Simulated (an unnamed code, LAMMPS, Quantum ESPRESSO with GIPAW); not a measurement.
# NMR parameters of a model of silicate glass, Si8Ba8O24, part 3 of 3

LAMMPS, the unnamed code and Quantum ESPRESSO with GIPAW; PBEsol.

So far. Step 3 (Field gradients): The largest coupling is 129.6 MHz, on Ba16 (Ba[7]).

## 5. GIPAW: job nmr

Level of this step: DFT, PBEsol, plane-wave PAW (pslibrary 1.0.0 recipes), scalar-relativistic, GIPAW shieldings (Quantum ESPRESSO with GIPAW).

Linear response to a magnetic field of long wavelength gives the induced current, and from it the shielding tensor of every atom at once.

Input file nmr.in:

```
&inputgipaw
  job = 'nmr'
  prefix = 'x'
  tmp_dir = './tmp/'
  restart_mode = 'from_scratch'
  verbosity = 'low'
  q_gipaw = 0.01
  spline_ps = .true.
  conv_threshold = 1.0d-12
  use_nmr_macroscopic_shape = .false.
  pawproj(1) = .true.
  pawproj(2) = .true.
  pawproj(3) = .true.
/
```

Launch:

```sh
$ mpirun -np 4 gipaw.x -in nmr.in > nmr.out
```

Output:

```text
[banner, memory and clock lines left out]
[a note of our patched build left out]

     Parallelizing q-star over 1 images

     IMPORTANT: XC functional enforced from input :
     Exchange-correlation= PBESOL
                           (   1   4  10   8   0   0   0)
     Any further DFT definition will be discarded
     Please, verify this is what you really want

     In Ba.pbesol-spn-kjpaw_psl.1.0.0-gipaw.UPF the largest augmentation function (projectors 4 and 5, L = 2) is 20.3 times
     as large as its charge; the limit is 4.5
     Functions over the limit replaced by smooth ones with the moment of the charge, as in the saved run: 4

     Check: negative core charge=   -0.000003
[...]
projs nearly linearly dependent: l=0  n1,n2= 1, 2  s=  0.99040722
[...]
alpha_pv=     50.1819 eV

     spline_ps is .false., expect some extrapolation errors

     q-space interpolation up to    60.00 Rydberg

     GIPAW job: nmr
     NMR macroscopic correction: no
[...]
Computing the magnetic susceptibility     isolve=0    ethr=  0.1000E-11
     Starting from scratch
     k-point #    1 of     1      pool #  1

     End of magnetic susceptibility calculation

     f-sum rule (1st term):
          -267.3124          0.1324          0.2192
             0.1348       -267.4322          0.1229
             0.2224          0.1182       -267.2542

     f-sum rule (2nd term):
            -1.7651         -0.0020         -0.0051
            -0.0017         -1.7632          0.0024
            -0.0053          0.0018         -1.7523

     f-sum rule (should be  -269.1334):
          -269.0776          0.1304          0.2141
             0.1331       -269.1954          0.1253
             0.2171          0.1201       -269.0065

[... susceptibilities left out ...]
     Contributions to the NMR chemical shifts: -------------------------------

     Macroscopic shape contribution in ppm:                    0.00
             0.0000          0.0000          0.0000
             0.0000          0.0000          0.0000
             0.0000          0.0000          0.0000

     Core contribution in ppm:

     Atom  1  Si  pos: (  0.152198  0.327349  0.654899)  core sigma:         836.91
     Atom  2  Si  pos: (  0.779179  0.984034  0.613251)  core sigma:         836.91
     Atom  3  Si  pos: (  0.549968  0.683163 -0.021101)  core sigma:         836.91
     Atom  4  Si  pos: (  0.632377  0.137695  0.074026)  core sigma:         836.91
     Atom  5  Si  pos: (  0.147492  0.027741  0.409493)  core sigma:         836.91
     Atom  6  Si  pos: (  0.838394  1.285720  0.365635)  core sigma:         836.91
     Atom  7  Si  pos: (  0.205586  0.654954  0.123591)  core sigma:         836.91
     Atom  8  Si  pos: (  0.511412  0.987160  0.889605)  core sigma:         836.91
     Atom  9  Ba  pos: (  0.652502  0.250036  0.788923)  core sigma:        6128.20
     Atom 10  Ba  pos: (  0.898419  0.664413  0.831421)  core sigma:        6128.20
     Atom 11  Ba  pos: (  0.896929  0.562936  0.312966)  core sigma:        6128.20
     Atom 12  Ba  pos: (  0.544304  0.959188  0.278603)  core sigma:        6128.20
     Atom 13  Ba  pos: (  1.053243  1.071144  1.052146)  core sigma:        6128.20
     Atom 14  Ba  pos: (  0.419908  0.428865  0.368119)  core sigma:        6128.20
     Atom 15  Ba  pos: (  0.208706  0.163952  1.023074)  core sigma:        6128.20
     Atom 16  Ba  pos: (  0.199310  0.855798  0.589645)  core sigma:        6128.20
     Atom 17  O   pos: (  0.745235  1.219281  0.192577)  core sigma:         270.50
     Atom 18  O   pos: (  0.717112  0.278149  0.454972)  core sigma:         270.50
     Atom 19  O   pos: (  0.621645  0.537874  0.903346)  core sigma:         270.50
     Atom 20  O   pos: (  0.029842  0.732613  0.060260)  core sigma:         270.50
     Atom 21  O   pos: (  1.032755  1.230093  0.344005)  core sigma:         270.50
[...]
Atom 16  Ba  pos: (  0.199310  0.855798  0.589645)  Total sigma:        4935.00
[...]
Ba     16    anisotropy:   -437.20    eta:    0.4593
[...]
Atom 17  O   pos: (  0.745235  1.219281  0.192577)  Total sigma:         148.80
[...]
O      17    anisotropy:     34.10    eta:    0.8007
[...]
Atom 18  O   pos: (  0.717112  0.278149  0.454972)  Total sigma:          86.36
[...]
O      18    anisotropy:    -46.06    eta:    0.8318
[...]
Atom 19  O   pos: (  0.621645  0.537874  0.903346)  Total sigma:          32.84
[...]
O      19    anisotropy:    -98.95    eta:    0.6155
[...]
Atom 20  O   pos: (  0.029842  0.732613  0.060260)  Total sigma:           4.14
[...]
O      20    anisotropy:   -160.55    eta:    0.2701
[...]
Atom 21  O   pos: (  1.032755  1.230093  0.344005)  Total sigma:         169.99
[...]
O      21    anisotropy:     62.85    eta:    0.2885
[...]
Atom 22  O   pos: (  0.126296  0.521299  0.594234)  Total sigma:          39.19
[...]
O      22    anisotropy:    -50.36    eta:    0.6386
[...]
Atom 23  O   pos: (  0.337515  0.286714  0.722888)  Total sigma:          53.05
[...]
O      23    anisotropy:    -69.85    eta:    0.3516
[...]
Atom 24  O   pos: (  0.343718  0.670064 -0.032480)  Total sigma:         160.43
[...]
O      24    anisotropy:     67.09    eta:    0.3866
[...]
Atom 25  O   pos: (  0.810372  0.185386 -0.003487)  Total sigma:          52.85
[...]
O      25    anisotropy:    123.34    eta:    0.6335
[...]
Atom 26  O   pos: (  0.514762 -0.039993  1.010889)  Total sigma:         173.50
[...]
O      26    anisotropy:     50.20    eta:    0.4063
[...]
Atom 27  O   pos: (  0.128939  0.223896  0.471322)  Total sigma:         152.67
[...]
O      27    anisotropy:     61.84    eta:    0.2281
[...]
Atom 28  O   pos: (  0.566481  0.839346  1.021527)  Total sigma:         142.51
[...]
O      28    anisotropy:     26.18    eta:    0.8629
[...]
Atom 29  O   pos: (  0.341607  1.110180  0.474514)  Total sigma:          27.32
[...]
O      29    anisotropy:   -125.83    eta:    0.3552
[...]
Atom 30  O   pos: (  0.173147  0.457410  0.162143)  Total sigma:          -9.73
[...]
O      30    anisotropy:   -110.69    eta:    0.4567
[...]
Atom 31  O   pos: (  0.280543  0.747771  0.288421)  Total sigma:          51.55
[...]
O      31    anisotropy:     44.34    eta:    0.6119
[...]
Atom 32  O   pos: (  0.207238  0.019015  0.217785)  Total sigma:          79.34
[...]
O      32    anisotropy:    -86.29    eta:    0.2761
[...]
Atom 33  O   pos: (  0.004543  0.280093  0.787296)  Total sigma:          17.63
[...]
O      33    anisotropy:   -170.62    eta:    0.4302
[...]
Atom 34  O   pos: (  0.802845  0.838770  0.477043)  Total sigma:          78.85
[...]
O      34    anisotropy:     58.19    eta:    0.7135
[...]
Atom 35  O   pos: (  0.505145  0.286932  0.101682)  Total sigma:          49.27
[...]
O      35    anisotropy:    -86.43    eta:    0.8429
[...]
Atom 36  O   pos: (  0.598740  0.945726  0.707894)  Total sigma:         169.73
[...]
O      36    anisotropy:     85.79    eta:    0.1511
[...]
Atom 37  O   pos: (  0.615584  0.650859  0.166757)  Total sigma:          51.36
[...]
O      37    anisotropy:     90.92    eta:    0.7205
[...]
Atom 38  O   pos: (  0.928283  0.992743  0.747465)  Total sigma:          37.38
[...]
O      38    anisotropy:    -47.77    eta:    0.7846
[...]
Atom 39  O   pos: (  0.756774  1.167855  0.515230)  Total sigma:         156.69
[...]
O      39    anisotropy:     45.82    eta:    0.1434
[...]
Atom 40  O   pos: (  0.314427  1.007625  0.872166)  Total sigma:          86.48
[...]
O      40    anisotropy:     61.13    eta:    0.3371
[...]
```

This build of gipaw.x prints that it isn't audited and that its numbers are no references by themselves.

The f-sum rule, a check on cutoff and mesh, is missed by at most 0.13 electrons on its diagonal, or 0.003 an atom. Its off-diagonal terms don't vanish on a single k-point.

## 6. Sites, surroundings and shifts

A spectrum shows classes of sites and no single atoms, so each atom is labelled by its neighbours.

The shieldings hold no macroscopic shape term. Neighbours count within bond cut-offs, each next neighbour once, also across a shared edge; Qn counts bridges to any network cation, and angles are those at anions between two network cations; modifiers count anions within a fixed reach (Li 2.6, Na and Ca 3.0, Sr 3.2, Ba 3.4, K 3.45 Å to O), and bonds to H stay out of an anion's mean; (×n) marks like atoms. Qn is a tetrahedron with n bridging anions; a number in brackets is a coordination number. C_Q is for 17O and 137Ba.

| atom | surroundings | further | mean bond (Å) | bridge angle (°) | σ_iso (ppm) | span (ppm) | C_Q (MHz) | η_Q |
| --- | --- | --- | --- | --- | --- | --- | --- | --- |
| Si1 | Q1 | next 1 Si | 1.651 | 135 | 398.9 | 80.7 | - | - |
| Si2 | Q2 | next 2 Si | 1.643 | 140 | 401.0 | 94.3 | - | - |
| Si3 | Q2 | next 2 Si | 1.651 | 133 | 406.9 | 121.7 | - | - |
| Si4 | Q2 | next 2 Si | 1.639 | 141 | 401.2 | 139.8 | - | - |
| Si5 | Q2 | next 2 Si | 1.641 | 138 | 408.0 | 107.2 | - | - |
| Si6 | Q3 | next 3 Si | 1.641 | 136 | 409.3 | 95.4 | - | - |
| Si7 | Q1 | next 1 Si | 1.644 | 128 | 393.3 | 51.3 | - | - |
| Si8 | Q3 | next 3 Si | 1.638 | 144 | 415.9 | 90.9 | - | - |
| Ba9 | Ba[8] | - | 2.861 | - | 4941 | 311 | 65.4 | 0.56 |
| Ba10 | Ba[7] | - | 2.832 | - | 4668 | 365 | 67.0 | 0.30 |
| Ba11 | Ba[7] | - | 2.826 | - | 5030 | 365 | -82.7 | 0.21 |
| Ba12 | Ba[8] | - | 2.793 | - | 4889 | 273 | -75.6 | 0.90 |
| Ba13 | Ba[7] | - | 2.771 | - | 4743 | 836 | -62.0 | 0.55 |
| Ba14 | Ba[8] | - | 2.851 | - | 4958 | 369 | 80.7 | 0.39 |
| Ba15 | Ba[7] | - | 2.757 | - | 4947 | 474 | -93.6 | 0.50 |
| Ba16 | Ba[7] | - | 2.834 | - | 4935 | 504 | 129.6 | 0.21 |
| O17 | bridging Si-O-Si | near 2 Ba | 1.674 | 124 | 148.8 | - | -4.44 | 0.60 |
| O18 | non-bridging Si-O | near 3 Ba | 1.601 | - | 86.4 | - | -3.06 | 0.23 |
| O19 | non-bridging Si-O | near 2 Ba | 1.604 | - | 32.8 | - | -3.12 | 0.18 |
| O20 | non-bridging Si-O | near 3 Ba | 1.625 | - | 4.1 | - | -2.51 | 0.40 |
| O21 | bridging Si-O-Si | near 2 Ba | 1.664 | 141 | 170.0 | - | -4.88 | 0.25 |
| O22 | non-bridging Si-O | near 4 Ba | 1.646 | - | 39.2 | - | -2.27 | 0.29 |
| O23 | non-bridging Si-O | near 3 Ba | 1.619 | - | 53.0 | - | -2.53 | 0.78 |
| O24 | bridging Si-O-Si | - | 1.671 | 128 | 160.4 | - | -4.78 | 0.33 |
| O25 | non-bridging Si-O | near 2 Ba | 1.606 | - | 52.8 | - | -2.77 | 0.22 |
| O26 | bridging Si-O-Si | near 2 Ba | 1.665 | 157 | 173.5 | - | -5.46 | 0.28 |
| O27 | bridging Si-O-Si | near 2 Ba | 1.681 | 135 | 152.7 | - | -4.71 | 0.24 |
| O28 | bridging Si-O-Si | near 2 Ba | 1.684 | 138 | 142.5 | - | -5.01 | 0.22 |
| O29 | non-bridging Si-O | near 2 Ba | 1.597 | - | 27.3 | - | -2.62 | 0.19 |
| O30 | non-bridging Si-O | near 3 Ba | 1.638 | - | -9.7 | - | -2.55 | 0.08 |
| O31 | non-bridging Si-O | near 3 Ba | 1.634 | - | 51.6 | - | -2.71 | 0.50 |
| O32 | non-bridging Si-O | near 3 Ba | 1.614 | - | 79.3 | - | -2.51 | 0.17 |
| O33 | non-bridging Si-O | near 3 Ba | 1.638 | - | 17.6 | - | -2.66 | 0.32 |
| O34 | non-bridging Si-O | near 4 Ba | 1.611 | - | 78.8 | - | -2.39 | 0.09 |
| O35 | non-bridging Si-O | near 3 Ba | 1.591 | - | 49.3 | - | -2.44 | 0.70 |
| O36 | bridging Si-O-Si | - | 1.659 | 137 | 169.7 | - | -5.24 | 0.33 |
| O37 | non-bridging Si-O | near 3 Ba | 1.619 | - | 51.4 | - | -3.26 | 0.10 |
| O38 | non-bridging Si-O | near 3 Ba | 1.613 | - | 37.4 | - | -2.81 | 0.10 |
| O39 | bridging Si-O-Si | near 2 Ba | 1.674 | 143 | 156.7 | - | -5.52 | 0.10 |
| O40 | non-bridging Si-O | near 3 Ba | 1.597 | - | 86.5 | - | -2.85 | 0.46 |

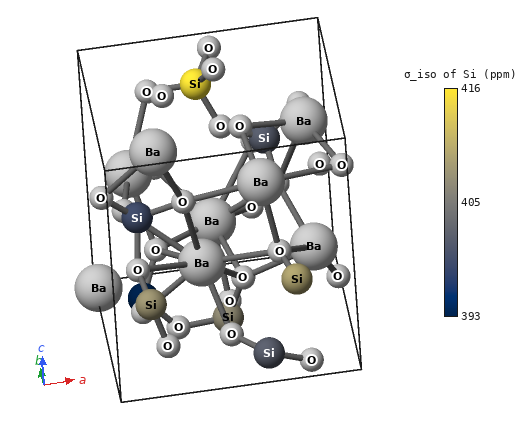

The Si atoms coloured by σ_iso. Bonds to atoms that aren't drawn are left out. Some periodic images of atoms are drawn too.

Gathered by surroundings (P_Q = |C_Q| (1 + η²/3)^½):

| nucleus | surroundings | atoms | scale | mean (ppm) | range (ppm) | mean P_Q (MHz) |
| --- | --- | --- | --- | --- | --- | --- |
| 29Si | Q1 | 2 | σ_iso | 396.1 | 393.3 to 398.9 | - |
| 29Si | Q2 | 4 | σ_iso | 404.3 | 401.0 to 408.0 | - |
| 29Si | Q3 | 2 | σ_iso | 412.6 | 409.3 to 415.9 | - |
| 17O | non-bridging Si-O | 16 | σ_iso | 46.1 | -9.7 to 86.5 | 2.75 |
| 17O | bridging Si-O-Si | 8 | σ_iso | 159.3 | 142.5 to 173.5 | 5.09 |
| 137Ba | Ba[7] | 5 | σ_iso | 4865 | 4668 to 5030 | 88.89 |
| 137Ba | Ba[8] | 3 | σ_iso | 4930 | 4889 to 4958 | 78.90 |

## 7. Outcome

- non-bridging anions per network cation: 2.00
- 29Si in Q1: 2 atoms, mean σ_iso 396.1 ppm
- 29Si in Q2: 4 atoms, mean σ_iso 404.3 ppm
- 29Si in Q3: 2 atoms, mean σ_iso 412.6 ppm
- 17O, non-bridging Si-O: 16 atoms, mean σ_iso 46.1 ppm, mean P_Q 2.75 MHz
- 17O, bridging Si-O-Si: 8 atoms, mean σ_iso 159.3 ppm, mean P_Q 5.09 MHz
- 137Ba, Ba with 7 neighbours: 5 atoms, mean σ_iso 4865 ppm, mean P_Q 88.89 MHz
- 137Ba, Ba with 8 neighbours: 3 atoms, mean σ_iso 4930 ppm, mean P_Q 78.90 MHz

The 40 atoms fall into 7 classes of surroundings; 29Si covers σ_iso 393.3 to 415.9 ppm over Q1, Q2 and Q3. The mean 29Si shift (read from the shieldings) falls with the number of bridging anions, by 8 ppm per bridge from Q1 to Q3, the order on which Qn assignments rest, though with so few atoms angles weigh in as well. Non-bridging oxygens have smaller couplings than bridging ones (mean P_Q 2.7 against 5.1 MHz), as their bonds to the modifiers are more ionic. The 137Ba classes overlap, and bond length explains only part of their spread (correlation with the shift (read from the shieldings) -0.20 over 8 atoms). The cell shrank by 4.3 % in volume. The shares of structural units belong to this one small cell, cooled at 10 K/ps, and are not those of a real glass; strain and the lack of motion tend to raise C_Q of tetrahedral and modifier sites. In tests on four oxide crystals this set-up gave field gradients 4 to 9 % above those of a second PAW code at oxygen, and 6 % below at Al in corundum. Spin-orbit coupling is missing, which matters for the heavy atoms and their light neighbours. Semilocal functionals place the empty d states of Ba too low, which deshields neighbouring O and F too much. The response used a single k-point, (¼, ¼, ¼). In tests on three oxide cells of about 25 atoms that left errors of 1 to 3.5 ppm on Si and Al, under 1 ppm on B, Li and H and 5 to 12 ppm on O (r.m.s., against a shifted 2×2×2 mesh); other nuclei were not tested. Spans missed by up to 10 ppm on Si and Al and by tens of ppm on O, so none are given for anions.

[Banner, clock, file and message-heading lines were taken out of the pw.x and gipaw.x logs.]

[Logs are printed without paths, hosts, clocks, repeated set-up lines and the standing remarks that a program may print on its own settings, such as how far it seeks lower states.]

[Hosts, paths, dates, database ids (printed as entryN), source tags and the programs' standing remarks are cut or masked in the printed files.]

[Where a shifted k mesh is named, it is that of the shielding runs; field gradients and relaxations by the unnamed code can have run on the unshifted mesh.]

[This study's Quantum ESPRESSO runs used a patched development version (8.0dev).]
